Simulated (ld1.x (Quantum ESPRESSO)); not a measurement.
**Pseudopotential generation for iron: ultrasoft, PBEsol**

Aim: build the potential from the settings below, then test how well it stands in for the atom: other configurations, scattering, ghost states and the plane-wave cutoff that it needs.

The numbers are computed with ld1.x (Quantum ESPRESSO) 7.5 (PBEsol, scalar-relativistic, spin-unpolarised reference atom).

### Step 1. Starting point

The settings as typed:

```json
{
 "element": "iron (Fe, Z = 26)",
 "type": "ultrasoft",
 "frozen core": "[Ne]",
 "valence charge": "16",
 "reference configuration": "3s2 3p6 3d6 4s2 4p0",
 "partial waves": "3s (bound): rcut 1.10, rcutus 1.25 bohr; 4s (bound): rcut 1.10, rcutus 1.25 bohr; 3p (bound): rcut 1.25, rcutus 1.65 bohr; 4p (bound, empty): rcut 1.25, rcutus 1.65 bohr; 3d (bound): rcut 0.70, rcutus 0.80 bohr; 3d channel at 0.8 Ry: rcut 0.70, rcutus 0.80 bohr",
 "local potential": "all-electron potential smoothed inside 1.30 bohr (lloc = -1)",
 "core correction": "not asked for",
 "augmentation charge": "PSQ, inside the norm-conserving radii"
}
```

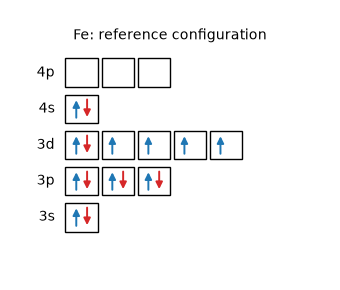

The outer shells as boxes. The arrows follow Hund's rule for the drawing; the calculation itself is spin-unpolarised.

### Step 2. The generation run

Contents of Fe.in:

```
 &input
   title='Fe', zed=26., rel=1, dft='PBESOL', iswitch=3,
   config='[Ar] 3d6 4s2 4p0',
   nld=3, rlderiv=1.80, eminld=-9.0, emaxld=5.0, deld=0.04
 /
 &inputp
   pseudotype=3, tm=.true., lloc=-1, rcloc=1.30,
   nlcc=.false.,
   which_augfun='PSQ', rmatch_augfun_nc=.true.,
   file_pseudopw='Fe.UPF', file_wfcaegen='ae.wfc', file_wfcncgen='nc.wfc', file_beta='beta', file_chi='chi', file_wfcusgen='us.wfc'
 /
6
3S  1  0   2.00   0.00  1.10  1.25  0.0
4S  2  0   2.00   0.00  1.10  1.25  0.0
3P  2  1   6.00   0.00  1.25  1.65  0.0
4P  3  1   0.00   0.00  1.25  1.65  0.0
3D  3  2   6.00   0.00  0.70  0.80  0.0
3D  3  2   0.00   0.80  0.70  0.80  0.0
 &test
   configts(1)='3s2 3p6 3d6 4s2 4p0'
 /
```

On the command line:

```bash
$ ld1.x < Fe.in > Fe.out
```

Output in Fe.out (without the banner and most projector matrices):

```text
     Program LD1 v.7.5
     --------------------------- All-electron run ----------------------------

     Fe
     scalar relativistic calculation

     atomic number is 26.00
     dft =PBESOL   lsd =0 sic =0 latt =0  beta=0.20 tr2=1.0E-14
     Exchange-correlation= PBESOL
                           (   1   4  10   8   0   0   0)
     mesh =1191 r(mesh) = 101.18024 a.u. xmin = -7.00 dx = 0.01250
     1 Ry =  13.60569312 eV, c = 137.03599908

     n l     nl                  e(Ry)          e(Ha)          e(eV)
     1 0     1S 1( 2.00)      -513.8799      -256.9400     -6991.6928
     2 0     2S 1( 2.00)       -60.1837       -30.0918      -818.8409
     2 1     2P 1( 6.00)       -51.3016       -25.6508      -697.9943
     3 0     3S 1( 2.00)        -6.8917        -3.4458       -93.7661
     3 1     3P 1( 6.00)        -4.4043        -2.2022       -59.9241
     3 2     3D 1( 6.00)        -0.5534        -0.2767        -7.5291
     4 0     4S 1( 2.00)        -0.3903        -0.1952        -5.3104
     4 1     4P 1( 0.00)        -0.0955        -0.0477        -1.2992

     final scf error:  3.2E-15 reached in  33 iterations

     Etot =   -2542.526533 Ry,   -1271.263267 Ha,  -34592.835771 eV

     Ekin =    2572.635545 Ry,    1286.317773 Ha,   35002.489744 eV
     Encl =   -6082.404145 Ry,   -3041.202072 Ha,  -82755.324243 eV
     Eh   =    1075.906622 Ry,     537.953311 Ha,   14638.455326 eV
     Exc  =    -108.664556 Ry,     -54.332278 Ha,   -1478.456598 eV

     normalization and overlap integrals

     s(1S/1S) =  1.000000  <r> =   0.0585  <r2> =    0.0046  r(max) =   0.0385
     s(2S/2S) =  1.000000  <r> =   0.2672  <r2> =    0.0843  r(max) =   0.2213
     s(2P/2P) =  1.000000  <r> =   0.2357  <r2> =    0.0683  r(max) =   0.1790
     s(3S/3S) =  1.000000  <r> =   0.8113  <r2> =    0.7603  r(max) =   0.6990
     s(3P/3P) =  1.000000  <r> =   0.8582  <r2> =    0.8698  r(max) =   0.7167
     s(3D/3D) =  1.000000  <r> =   1.1413  <r2> =    1.7660  r(max) =   0.7078
     s(4S/4S) =  1.000000  <r> =   2.9755  <r2> =   10.3099  r(max) =   2.4095
     s(4P/4P) =  1.000000  <r> =   4.4149  <r2> =   23.5862  r(max) =   3.2933

     ------------------------ End of All-electron run ------------------------

     --------------------- Generating US pseudopotential ---------------------

      Generating local potential from pseudized AE potential:
      Matching radius rcloc =   1.3000

      Local pseudo, rcloc= 1.306 Estimated cut-off energy=    14.57 Ry
      Wfc-us  3S rcutus= 1.242  Estimated cut-off energy=    34.40 Ry
      Wfc-us  4S rcutus= 1.242  Estimated cut-off energy=    68.57 Ry
      Wfc-us  3P rcutus= 1.635  Estimated cut-off energy=    32.21 Ry
      Wfc-us  4P rcutus= 1.635  Estimated cut-off energy=    61.10 Ry
      Wfc-us  3D rcutus= 0.792  Estimated cut-off energy=   177.87 Ry
      Wfc-us  3D rcutus= 0.792  Estimated cut-off energy=   181.41 Ry

     Q pseudized with Bessel functions
     Expected ecutrho=     823.3640 due to l1=  2   l2=  2

     ------------------- End of pseudopotential generation -------------------

     [... the all-electron block is printed once more ...]


     Computing logarithmic derivative in   1.79620
     Computing logarithmic derivative in   1.79620
     Computing the partial wave expansion
     R is outside the sphere for l=    0 j= 0.00
     R is outside the sphere for l=    0 j= 0.00
     R is outside the sphere for l=    1 j= 0.00
     R is outside the sphere for l=    1 j= 0.00
     R is outside the sphere for l=    2 j= 0.00
     R is outside the sphere for l=    2 j= 0.00

     ---------------------- Testing the pseudopotential ----------------------

     Fe
     scalar relativistic calculation

     atomic number is 26.00   valence charge is 16.00
     dft =PBESOL   lsd =0 sic =0 latt =0  beta=0.20 tr2=1.0E-14
     mesh =1191 r(mesh) = 101.18024 xmin = -7.00 dx = 0.01250

     n l     nl             e AE (Ry)        e PS (Ry)    De AE-PS (Ry)
     1 0     3S   1( 2.00)       -6.89168       -6.89164       -0.00005
     2 1     3P   1( 6.00)       -4.40434       -4.40430       -0.00004
     3 2     3D   1( 6.00)       -0.55338       -0.55336       -0.00003
     2 0     4S   1( 2.00)       -0.39031       -0.39030       -0.00002
     3 1     4P   1( 0.00)       -0.09549       -0.09548       -0.00001

     eps = 9.1E-15  iter = 10

     Etot =   -2542.526533 Ry,   -1271.263267 Ha,  -34592.835771 eV
     Etotps =  -248.396550 Ry,    -124.198275 Ha,   -3379.607227 eV

     Ekin =      98.099433 Ry,      49.049716 Ha,    1334.710775 eV
     Encl =    -526.521315 Ry,    -263.260658 Ha,   -7163.687440 eV
     Ehrt =     211.945298 Ry,     105.972649 Ha,    2883.662689 eV
     Ecxc =     -25.320984 Ry,     -12.660492 Ha,    -344.509537 eV
     Epseu=      -6.598981 Ry,      -3.299491 Ha,     -89.783713 eV

     ---------------------- End of pseudopotential test ----------------------
```

Run time: 1.9 s. Hardware: 1 thread of Neoverse-V1, shared host. (Generation and the later configuration tests together.)

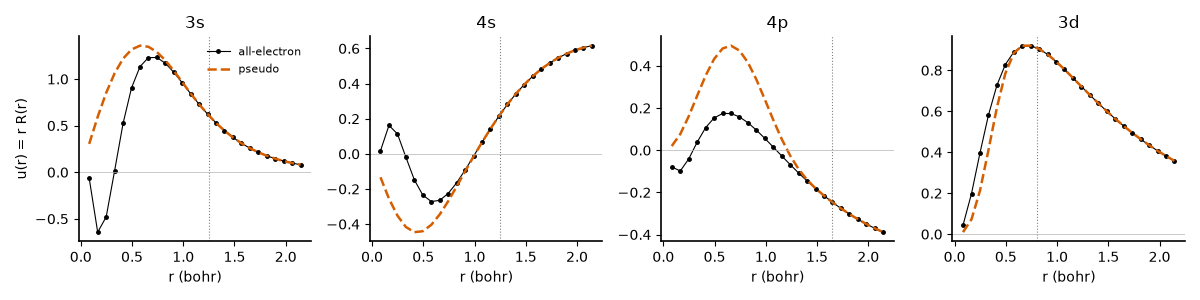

All-electron and pseudo partial waves (3s, 4s, 4p, 3d), with the matching radii dotted. The curves join 26 sampled radii, too few to resolve the innermost nodes.

### Step 3. Configuration tests

Contents of Fe.test.in:

```
 &input
   title='Fe', zed=26., rel=1, dft='PBESOL', iswitch=2,
   config='[Ar] 3d6 4s2 4p0'
 /
 &test
   file_pseudo='Fe.UPF', nconf=8,
   configts(1)='3s2 3p6 3d6 4s2 4p0',
   configts(2)='3s2 3p6 3d6 4s1 4p0',
   configts(3)='3s2 3p6 3d6 4s0 4p0',
   configts(4)='3s2 3p6 3d5 4s0 4p0',
   configts(5)='3s2 3p6 3d5 4s2 4p0',
   configts(6)='3s2 3p6 3d6 4s0 4p2',
   configts(7)='3s2 3p6 3d5 4s2 4p1',
   configts(8)='3s2 3p6 3d6 4s0 4p1'
 /
```

On the command line:

```bash
$ ld1.x < Fe.test.in > Fe.test.out
```

Fe.test.out, the pseudopotential blocks:

```text
     ---------------------- Testing the pseudopotential ----------------------

     Fe
     scalar relativistic calculation

     atomic number is 26.00   valence charge is 16.00
     dft =PBESOL   lsd =0 sic =0 latt =0  beta=0.20 tr2=1.0E-14
     mesh =1191 r(mesh) = 101.18024 xmin = -7.00 dx = 0.01250

     n l     nl             e AE (Ry)        e PS (Ry)    De AE-PS (Ry)
     1 0     3S   1( 2.00)       -6.89168       -6.89164       -0.00005
     2 1     3P   1( 6.00)       -4.40434       -4.40430       -0.00004
     3 2     3D   1( 6.00)       -0.55338       -0.55336       -0.00003
     2 0     4S   1( 2.00)       -0.39031       -0.39030       -0.00002
     3 1     4P   1( 0.00)       -0.09549       -0.09548       -0.00001

     eps = 6.6E-15  iter =  8

     Etot =   -2542.526533 Ry,   -1271.263267 Ha,  -34592.835771 eV
     Etotps =  -248.396549 Ry,    -124.198275 Ha,   -3379.607223 eV

     Ekin =      98.099433 Ry,      49.049717 Ha,    1334.710782 eV
     Encl =    -526.521315 Ry,    -263.260658 Ha,   -7163.687439 eV
     Ehrt =     211.945298 Ry,     105.972649 Ha,    2883.662686 eV
     Ecxc =     -25.320984 Ry,     -12.660492 Ha,    -344.509537 eV
     Epseu=      -6.598981 Ry,      -3.299491 Ha,     -89.783714 eV

     ---------------------- End of pseudopotential test ----------------------

     ---------------------- Testing the pseudopotential ----------------------

     Fe
     [...]
     n l     nl             e AE (Ry)        e PS (Ry)    De AE-PS (Ry)
     1 0     3S   1( 2.00)       -7.51873       -7.51848       -0.00024
     2 1     3P   1( 6.00)       -5.03237       -5.03196       -0.00041
     3 2     3D   1( 6.00)       -1.17477       -1.17483        0.00006
     2 0     4S   1( 1.00)       -0.90596       -0.90617        0.00021
     3 1     4P   1( 0.00)       -0.53612       -0.53731        0.00119

     eps = 9.0E-15  iter = 12

     Etot =   -2541.883795 Ry,   -1270.941898 Ha,  -34584.090870 eV
     Etotps =  -247.753690 Ry,    -123.876845 Ha,   -3370.860680 eV
     dEtot_ae =       0.642738 Ry
     dEtot_ps =       0.642859 Ry,   Delta E=      -0.000121 Ry

     [...]
     ---------------------- End of pseudopotential test ----------------------

     ---------------------- Testing the pseudopotential ----------------------

     Fe
     [...]
     n l     nl             e AE (Ry)        e PS (Ry)    De AE-PS (Ry)
     1 0     3S   1( 2.00)       -8.24446       -8.24415       -0.00031
     2 1     3P   1( 6.00)       -5.75858       -5.75782       -0.00076
     3 2     3D   1( 6.00)       -1.88776       -1.88815        0.00039
     2 0     4S   1( 0.00)       -1.46946       -1.47068        0.00121
     3 1     4P   1( 0.00)       -1.03466       -1.04124        0.00658  !

     eps = 5.2E-15  iter = 12

     Etot =   -2540.699320 Ry,   -1270.349660 Ha,  -34567.975261 eV
     Etotps =  -246.568510 Ry,    -123.284255 Ha,   -3354.735477 eV
     dEtot_ae =       1.827214 Ry
     dEtot_ps =       1.828040 Ry,   Delta E=      -0.000826 Ry

     [...]
     ---------------------- End of pseudopotential test ----------------------

     ---------------------- Testing the pseudopotential ----------------------

     Fe
     [...]
     n l     nl             e AE (Ry)        e PS (Ry)    De AE-PS (Ry)
     1 0     3S   1( 2.00)       -9.61863       -9.61168       -0.00695  !
     2 1     3P   1( 6.00)       -7.11442       -7.10796       -0.00646  !
     3 2     3D   1( 5.00)       -3.17346       -3.16617       -0.00729  !
     2 0     4S   1( 0.00)       -2.27969       -2.27966       -0.00003
     3 1     4P   1( 0.00)       -1.75335       -1.78356        0.03021  !

     eps = 7.3E-15  iter = 14

     Etot =   -2538.186606 Ry,   -1269.093303 Ha,  -34533.788044 eV
     Etotps =  -244.058655 Ry,    -122.029328 Ha,   -3320.587165 eV
     dEtot_ae =       4.339928 Ry
     dEtot_ps =       4.337894 Ry,   Delta E=       0.002034 Ry

     [...]
     ---------------------- End of pseudopotential test ----------------------

     ---------------------- Testing the pseudopotential ----------------------

     Fe
     [...]
     n l     nl             e AE (Ry)        e PS (Ry)    De AE-PS (Ry)
     1 0     3S   1( 2.00)       -7.99928       -7.99810       -0.00118
     2 1     3P   1( 6.00)       -5.49753       -5.49721       -0.00032
     3 2     3D   1( 5.00)       -1.58458       -1.58218       -0.00240
     2 0     4S   1( 2.00)       -1.03486       -1.03423       -0.00063
     3 1     4P   1( 0.00)       -0.62423       -0.62389       -0.00034

     eps = 5.9E-15  iter = 12

     Etot =   -2541.480352 Ry,   -1270.740176 Ha,  -34578.601748 eV
     Etotps =  -247.351470 Ry,    -123.675735 Ha,   -3365.388191 eV
     dEtot_ae =       1.046181 Ry
     dEtot_ps =       1.045080 Ry,   Delta E=       0.001102 Ry

     [...]
     ---------------------- End of pseudopotential test ----------------------

     ---------------------- Testing the pseudopotential ----------------------

     Fe
     [...]
     n l     nl             e AE (Ry)        e PS (Ry)    De AE-PS (Ry)
     1 0     3S   1( 2.00)       -7.13089       -7.13476        0.00387
     2 1     3P   1( 6.00)       -4.64402       -4.64778        0.00376
     3 2     3D   1( 6.00)       -0.78319       -0.78635        0.00316
     2 0     4S   1( 0.00)       -0.53062       -0.53050       -0.00012
     3 1     4P   1( 2.00)       -0.20327       -0.20275       -0.00052

     eps = 7.6E-15  iter = 15

     Etot =   -2541.902569 Ry,   -1270.951284 Ha,  -34584.346299 eV
     Etotps =  -247.772280 Ry,    -123.886140 Ha,   -3371.113601 eV
     dEtot_ae =       0.623965 Ry
     dEtot_ps =       0.624270 Ry,   Delta E=      -0.000305 Ry

     [...]
     ---------------------- End of pseudopotential test ----------------------

     ---------------------- Testing the pseudopotential ----------------------

     Fe
     [...]
     n l     nl             e AE (Ry)        e PS (Ry)    De AE-PS (Ry)
     1 0     3S   1( 2.00)       -7.44994       -7.45214        0.00220
     2 1     3P   1( 6.00)       -4.94801       -4.95126        0.00325
     3 2     3D   1( 5.00)       -1.03734       -1.03793        0.00060
     2 0     4S   1( 2.00)       -0.55110       -0.55081       -0.00029
     3 1     4P   1( 1.00)       -0.19264       -0.19036       -0.00228

     eps = 1.0E-14  iter = 14

     Etot =   -2541.881497 Ry,   -1270.940748 Ha,  -34584.059598 eV
     Etotps =  -247.750484 Ry,    -123.875242 Ha,   -3370.817060 eV
     dEtot_ae =       0.645037 Ry
     dEtot_ps =       0.646065 Ry,   Delta E=      -0.001028 Ry

     [...]
     ---------------------- End of pseudopotential test ----------------------

     ---------------------- Testing the pseudopotential ----------------------

     Fe
     [...]
     n l     nl             e AE (Ry)        e PS (Ry)    De AE-PS (Ry)
     1 0     3S   1( 2.00)       -7.62792       -7.62774       -0.00018
     2 1     3P   1( 6.00)       -5.14151       -5.14118       -0.00033
     3 2     3D   1( 6.00)       -1.27821       -1.27801       -0.00021
     2 0     4S   1( 0.00)       -0.96948       -0.96808       -0.00141
     3 1     4P   1( 1.00)       -0.59325       -0.59227       -0.00097

     eps = 9.2E-15  iter = 14

     Etot =   -2541.510683 Ry,   -1270.755342 Ha,  -34579.014423 eV
     Etotps =  -247.381271 Ry,    -123.690635 Ha,   -3365.793653 eV
     dEtot_ae =       1.015850 Ry
     dEtot_ps =       1.015279 Ry,   Delta E=       0.000572 Ry

     [...]
     ---------------------- End of pseudopotential test ----------------------
```

The tests as a table, with energies relative to 3s2 3p6 3d6 4s2 4p0.

| valence configuration | charge | ΔE all-electron (eV) | error AE − PS (meV) |
| --- | --- | --- | --- |
| 3s2 3p6 3d6 4s1 4p0 | +1 | 8.745 | -1.6 |
| 3s2 3p6 3d6 4s0 4p0 | +2 | 24.861 | -11 |
| 3s2 3p6 3d5 4s0 4p0 | +3 | 59.048 | +28 |
| 3s2 3p6 3d5 4s2 4p0 | +1 | 14.234 | +15 |
| 3s2 3p6 3d6 4s0 4p2 | 0 | 8.489 | -4.1 |
| 3s2 3p6 3d5 4s2 4p1 | 0 | 8.776 | -14 |
| 3s2 3p6 3d6 4s0 4p1 | +1 | 13.821 | +7.8 |

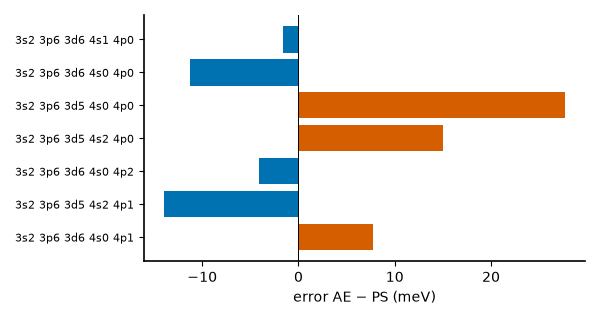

Error of the potential in each test configuration.

### Step 4. Logarithmic derivatives

Taken from the files of the generation run. The phase is arctan(r·u′/u) with u = r·R, unwrapped, with energies in Ry. A pole is an energy at which the radial function vanishes at the test radius. The pseudo phase is shifted by a multiple of π to meet the all-electron one at the reference energy. Levels narrower than the energy grid can be missing from the poles. Left out: s, p, where the overlap operator is not positive , so their phases aren't trusted. The last column is the largest difference on the grid between −1 and +1 Ry.

| channel | radius (bohr) | reference (Ry) | poles AE | poles PS | window around the reference with phases within 0.05 rad (Ry) | largest difference near zero (rad) |
| --- | --- | --- | --- | --- | --- | --- |
| d | 1.80 | -0.55 | 0.10 | 0.10 | the whole range | 0.000 |

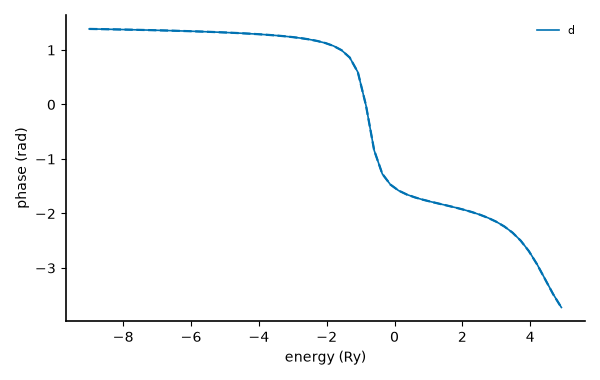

All-electron (solid) and pseudo (dashed) phases against energy.

### Step 5. Cutoff and ghost test in a Bessel basis

A separate test, outside the generator: the pseudo-atom's Hamiltonian at the reference potential is diagonalised in spherical Bessel functions j_l(qr) that vanish at 20 bohr, with q² up to the cutoff.

No cutoffs are read. The overlap operator is not positive in s, p (lowest eigenvalue -0.439), so the test is not defined there. The ghost test is not conclusive.

### Step 6. What came out

| quantity | value |
| --- | --- |
| cutoffs | not determined |
| bound ghosts | not determined |
| largest test error (AE − PS) | +28 meV, for 3s2 3p6 3d5 4s0 4p0 |
| largest phase difference near zero energy, channels read | 0.000 rad |
| lowest eigenvalue of the overlap (Bessel basis) | -0.439 (p) |
| density cutoff estimated by the generator | 823 Ry |

What this shows: The overlap operator is not positive definite in s, p, so a plane-wave run would break down once the basis is large enough. The worst unpolarised test, 3s2 3p6 3d5 4s0 4p0, is off by 28 meV on 59.0 eV; by total energies transferability rates as fair. That test lies far up in energy; among those under 40 eV, nearer to bonding, the largest error is 15 meV. No cutoffs are read. Ghosts could not be judged. Near zero energy the phases of the channels with partial waves that could be evaluated agree within 0.001 rad. All of this concerns the isolated atom, not yet a solid.
